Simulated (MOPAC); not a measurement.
**C2H7OSi (SMILES CC[SiH]O): PM7**

Aim: the adiabatic ionisation energy of C2H7OSi at PM7, from 2 runs. 

The results are computed with MOPAC 23.2.5.

6 further runs of the same task are left out: 6 set aside as unsound or not needed.

## Step 1: The system as given

The species is C2H7OSi (11 atoms), meant as a doublet with charge 0. As SMILES, `CC[SiH]O`. All atoms were displaced at random from a relaxed shape. The run starts from this shape.

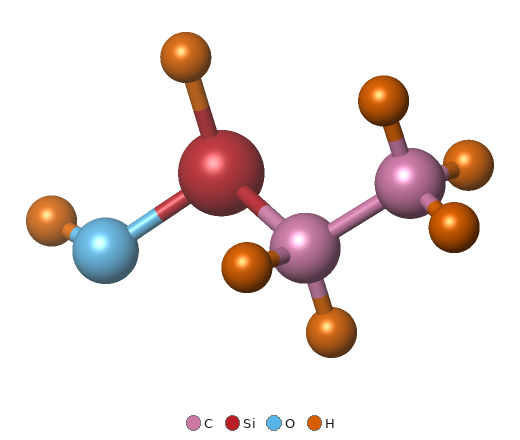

The structure, seen from a chosen angle (carbon pink, silicon red, oxygen blue, hydrogen orange).

## Step 2: A structure relaxation at PM7

The input, job.mop:

```
EF UHF GRADIENTS PRECISE GNORM=0.05 DISP CYCLES=300 DOUBLET PM7 AUX(PRECISION=6) T=10M THREADS=1
C2H7OSi

C     -0.520099     1.522967    -0.348405
C     -0.337165     0.010466    -0.537443
Si     0.320421    -0.889628     0.958862
O      0.582045    -2.473932     0.510987
H     -0.868815     2.002145    -1.225468
H     -1.200444     1.738598     0.469094
H      0.449194     1.980354    -0.089310
H      0.340947    -0.203614    -1.376991
H     -1.307620    -0.447340    -0.829002
H      1.645876    -0.256378     1.360906
H      0.986587    -3.034760     1.129797
```

Started as:

```console
$ mopac job.mop
```

job.out:

```text
MOPAC v23.2.5
PM7 CALCULATION RESULTS
[...]
 *  GNORM      - EXIT WHEN GRADIENT NORM DROPS BELOW 0.050
[...]
           Empirical Formula: C2 H7 O Si  =    11 atoms
      MOLECULAR POINT GROUP   :   C1
[...]
 CYCLE:     1 TIME:   0.008 TIME LEFT: 10.00M  GRAD.:   112.017 HEAT: -59.58588
[...]
 CYCLE:    83 TIME:   0.008 TIME LEFT:  9.99M  GRAD.:     0.048 HEAT: -74.93031
[...]
     SCF FIELD WAS ACHIEVED
[...]
                              SUM =        -74.93031 KCAL/MOL = FINAL HEAT OF FORMATION
          TOTAL ENERGY            =       -737.94901 EV
          ELECTRONIC ENERGY       =      -2253.29031 EV
          CORE-CORE REPULSION     =       1515.34130 EV
          COSMO AREA              =        119.86 SQUARE ANGSTROMS
          COSMO VOLUME            =        108.73 CUBIC ANGSTROMS
          GRADIENT NORM           =          0.04817          =       0.01452 PER ATOM
          IONIZATION POTENTIAL    =          8.707842 EV
          ALPHA SOMO LUMO (EV)    =         -8.708  1.561
          BETA  SOMO LUMO (EV)    =        -10.928 -0.676
          NO. OF ALPHA ELECTRONS  =         13
          NO. OF BETA  ELECTRONS  =         12
          MOLECULAR WEIGHT        =         75.1622         POINT GROUP:  C1
[...]
                             CARTESIAN COORDINATES
   1    C       -0.720192021     1.394362186    -0.206175593
   2    C       -0.068930747     0.082605493    -0.671786782
   3   Si        0.774753418    -0.919098705     0.606446553
   4    O        0.099388241    -2.315331323     0.866129987
   5    H       -1.226274731     1.883975424    -1.051813756
   6    H       -1.488704683     1.247426248     0.565386680
   7    H        0.004924537     2.122543352     0.182006387
   8    H        0.626313887     0.312998208    -1.519050932
   9    H       -0.865659549    -0.577762750    -1.117450567
  10    H        1.939717436    -0.479602252     1.320634351
  11    H        0.344874779    -3.011981199     1.477443291
           Empirical Formula: C2 H7 O Si  =    11 atoms
[...]
              NET ATOMIC CHARGES AND DIPOLE CONTRIBUTIONS
  ATOM NO.   TYPE          CHARGE      No. of ELECS.   s-Pop       p-Pop       d-Pop
    1          C          -0.402434        4.4024     1.04503     3.35740
    2          C          -0.378937        4.3789     1.03719     3.34174
    3         Si           0.216031        3.7840     0.79298     2.76346     0.22753
    4          O          -0.643609        6.6436     1.67951     4.96410
    5          H           0.136034        0.8640     0.86397
    6          H           0.142410        0.8576     0.85759
    7          H           0.141481        0.8585     0.85852
    8          H           0.157539        0.8425     0.84246
    9          H           0.172307        0.8277     0.82769
   10          H           0.073110        0.9269     0.92689
   11          H           0.386068        0.6139     0.61393
 DIPOLE           X         Y         Z       TOTAL
 POINT-CHG.     1.276     0.890     0.525     1.642
 HYBRID        -0.892    -0.882    -0.152     1.263
 SUM            0.384     0.008     0.374     0.536
[...]
                    (S**2)  =    0.751507
[...]
 * JOB ENDED NORMALLY *
[...]
```

Run time: 0.38 s. Hardware: 1 thread of Arm Neoverse V2, shared host.

Step by step:

```
step  energy from the first frame kept (eV)  largest force (eV/Å)
   0                                 0.0000                2.8467
   4                                -0.4976                0.5916
   8                                -0.6055                0.3233
  12                                -0.6377                0.1867
  16                                -0.6416                0.0590
  20                                -0.6447                0.0588
  24                                -0.6469                0.0584
  28                                -0.6482                0.0384
  32                                -0.6492                0.0363
  36                                -0.6498                0.0233
  40                                -0.6503                0.0213
  44                                -0.6509                0.0197
  48                                -0.6511                0.0079
  52                                -0.6516                0.0410
  56                                -0.6558                0.0365
  60                                -0.6593                0.0951
  64                                -0.6629                0.1143
  68                                -0.6647                0.0652
  72                                -0.6653                0.0227
  76                                -0.6654                0.0040
  80                                -0.6654                0.0020
  82                                -0.6654                0.0013
```

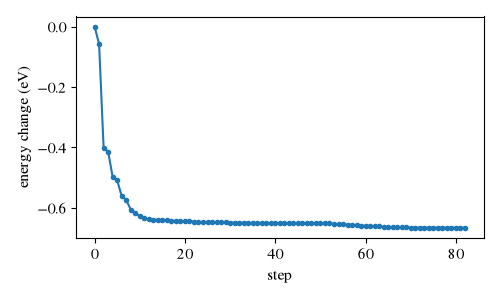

Energy along the run.

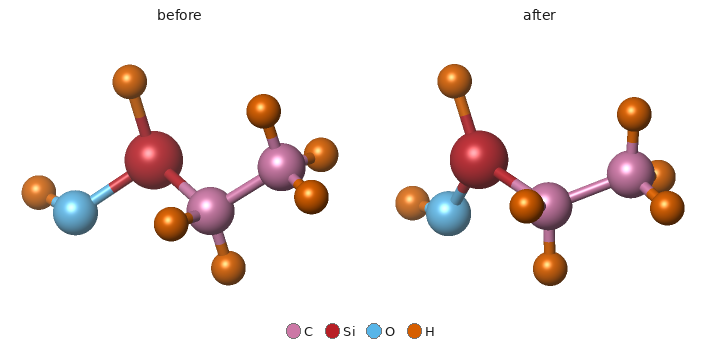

Before and after, at one scale.

After the run. Bond lengths: C1–C2 1.537 Å, C2–Si3 1.830 Å, Si3–O4 1.573 Å, C1–H5 1.100 Å, C1–H6 1.099 Å, C1–H7 1.099 Å, C2–H8 1.120 Å, C2–H9 1.127 Å, Si3–H10 1.435 Å, O4–H11 0.959 Å. Some angles: C1–C2–Si3 116.8°, C2–Si3–O4 113.8°, C1–C2–H8 108.5°, C1–C2–H9 108.7°, Si3–C2–H8 110.8°, Si3–C2–H9 106.3°, C2–C1–H5 110.0°, C2–C1–H6 113.3°, C2–C1–H7 113.2°, C2–Si3–H10 123.6°.

## Step 3: The singlet cation: a geometry optimisation at PM7

The input, c2h7osi.mop:

```
DISP CHARGE=1 CYCLES=300 GNORM=0.05 PM7 AUX(PRECISION=6) T=10M THREADS=1
job C2H7OSi

C     -0.720192 +1     1.394362 +1    -0.206176 +1
C     -0.068931 +1     0.082605 +1    -0.671787 +1
Si     0.774753 +1    -0.919099 +1     0.606447 +1
O      0.099388 +1    -2.315331 +1     0.866130 +1
H     -1.226275 +1     1.883975 +1    -1.051814 +1
H     -1.488705 +1     1.247426 +1     0.565387 +1
H      0.004925 +1     2.122543 +1     0.182006 +1
H      0.626314 +1     0.312998 +1    -1.519051 +1
H     -0.865660 +1    -0.577763 +1    -1.117451 +1
H      1.939717 +1    -0.479602 +1     1.320634 +1
H      0.344875 +1    -3.011981 +1     1.477443 +1
```

Started as:

```console
$ mopac c2h7osi.mop
```

c2h7osi.out:

```text
MOPAC v23.2.5
PM7 CALCULATION RESULTS
[...]
 *  GNORM      - EXIT WHEN GRADIENT NORM DROPS BELOW 0.050
[...]
           Empirical Formula: C2 H7 O Si  =    11 atoms
      MOLECULAR POINT GROUP   :   C1
[...]
 CYCLE:     1 TIME:   0.008 TIME LEFT: 10.00M  GRAD.:    80.076 HEAT:  113.0046
[...]
 CYCLE:   147 TIME:   0.000 TIME LEFT:  9.99M  GRAD.:     0.037 HEAT:  109.1527
[...]
     SCF FIELD WAS ACHIEVED
[...]
                              SUM =        109.15275 KCAL/MOL = FINAL HEAT OF FORMATION
          TOTAL ENERGY            =       -729.97094 EV
          ELECTRONIC ENERGY       =      -2245.38427 EV
          CORE-CORE REPULSION     =       1515.41332 EV
          COSMO AREA              =        119.69 SQUARE ANGSTROMS
          COSMO VOLUME            =        107.74 CUBIC ANGSTROMS
          GRADIENT NORM           =          0.03682          =       0.01110 PER ATOM
          IONIZATION POTENTIAL    =         16.235293 EV
          HOMO LUMO ENERGIES (EV) =        -16.235 -7.171
          NO. OF FILLED LEVELS    =         12
          MOLECULAR WEIGHT        =         75.1622         POINT GROUP:  C1
[...]
                             CARTESIAN COORDINATES
   1    C       -0.569947999     1.496121618    -0.307428919
   2    C       -0.259418552     0.011849635    -0.545210624
   3   Si        0.585815754    -0.900728623     0.756731463
   4    O        0.455155373    -2.376353438     0.704427653
   5    H       -1.083685908     1.919957094    -1.193361505
   6    H       -1.255485469     1.687768913     0.532768992
   7    H        0.318135658     2.131846294    -0.165271096
   8    H        0.323802602    -0.066192037    -1.522165434
   9    H       -1.231650558    -0.515642401    -0.820022586
  10    H        1.381746700    -0.270277734     1.805223398
  11    H        0.601152449    -3.350739492     0.983504666
           Empirical Formula: C2 H7 O Si  =    11 atoms
[...]
              NET ATOMIC CHARGES AND DIPOLE CONTRIBUTIONS
  ATOM NO.   TYPE          CHARGE      No. of ELECS.   s-Pop       p-Pop       d-Pop
    1          C          -0.413952        4.4140     1.04560     3.36835
    2          C          -0.386566        4.3866     1.04110     3.34547
    3         Si           0.775961        3.2240     0.95343     2.03152     0.23909
    4          O          -0.612435        6.6124     1.61272     4.99971
    5          H           0.181417        0.8186     0.81858
    6          H           0.166011        0.8340     0.83399
    7          H           0.167983        0.8320     0.83202
    8          H           0.222644        0.7774     0.77736
    9          H           0.222464        0.7775     0.77754
   10          H           0.179871        0.8201     0.82013
   11          H           0.496601        0.5034     0.50340
 DIPOLE           X         Y         Z       TOTAL
 POINT-CHG.     1.609    -0.682     1.625     2.387
 HYBRID        -0.257    -1.293    -0.264     1.345
 SUM            1.353    -1.976     1.362     2.755
[...]
 * JOB ENDED NORMALLY *
[...]
```

Run time: 0.5 s. Hardware: 1 thread of Arm Neoverse V2, shared host.

Steps, from the record of the run:

```
step  energy from the first frame kept (eV)  largest force (eV/Å)
   0                                 0.0000                2.5486
   6                                -0.1308                0.4298
  12                                -0.1506                0.1147
  18                                -0.1574                0.0658
  24                                -0.1591                0.0133
  30                                -0.1594                0.0623
  36                                -0.1600                0.2646
  42                                -0.1622                0.1014
  48                                -0.1644                0.1177
  54                                -0.1652                0.1282
  60                                -0.1653                0.1458
  66                                -0.1656                0.0424
  72                                -0.1657                0.0518
  78                                -0.1659                0.0202
  84                                -0.1662                0.0940
  90                                -0.1662                0.0721
  96                                -0.1667                0.0269
 102                                -0.1668                0.0048
 108                                -0.1669                0.0148
 114                                -0.1668                0.0568
 120                                -0.1669                0.0036
 126                                -0.1669                0.0080
 132                                -0.1669                0.0591
 138                                -0.1670                0.0144
 144                                -0.1670                0.0013
 146                                -0.1670                0.0007
```

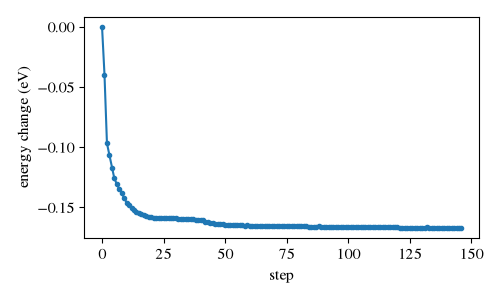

Energy along the run.

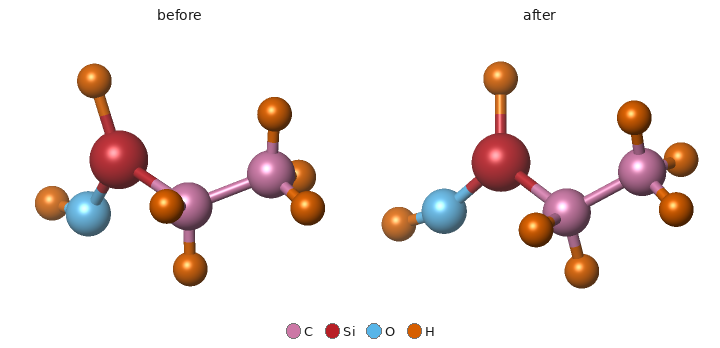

Before and after, at one scale.

After the run. Bond lengths: C1–C2 1.535 Å, C2–Si3 1.801 Å, Si3–O4 1.482 Å, C1–H5 1.108 Å, C1–H6 1.101 Å, C1–H7 1.101 Å, C2–H8 1.140 Å, C2–H9 1.140 Å, Si3–H10 1.460 Å, O4–H11 1.024 Å. Some angles: C1–C2–Si3 118.2°, C2–Si3–O4 116.0°, C1–C2–H8 107.6°, C1–C2–H9 108.2°, Si3–C2–H8 110.2°, Si3–C2–H9 109.9°, C2–C1–H5 109.9°, C2–C1–H6 114.4°, C2–C1–H7 114.5°, C2–Si3–H10 123.8°.

## Step 4: Outcome

At PM7:

| quantity | value |
| --- | --- |
| run 1, PM7: total energy at the end | -27.11913 Eh |
| run 1, PM7: dipole moment | 0.54 D |
| run 1, PM7: HOMO energy (over α and β) | -8.71 eV |
| run 1, PM7: LUMO energy (over α and β) | -0.68 eV |
| run 1, PM7: dispersion energy | -1.52 kJ/mol |
| run 1, PM7: heat of formation | -74.9 kcal/mol |
| run 1, PM7: ⟨S²⟩ | 0.752 |
| singlet cation: total energy at the end | -26.82594 Eh |
| singlet cation: HOMO energy | -16.23 eV |
| singlet cation: LUMO energy | -7.17 eV |
| singlet cation: HOMO–LUMO gap | 9.06 eV |
| singlet cation: dispersion energy | -1.38 kJ/mol |
| singlet cation: heat of formation | 109.2 kcal/mol |
| adiabatic ionisation energy (to the singlet cation, no zero-point term) | 7.983 eV |

**Reading.** The adiabatic ionisation energy (to the singlet cation, no zero-point term) is 7.98 eV (184 kcal/mol). The optimisation (run 1, PM7) took 82 steps and changed the energy by -0.665 eV. The optimisation (singlet cation) took 146 steps and changed the energy by -0.167 eV.
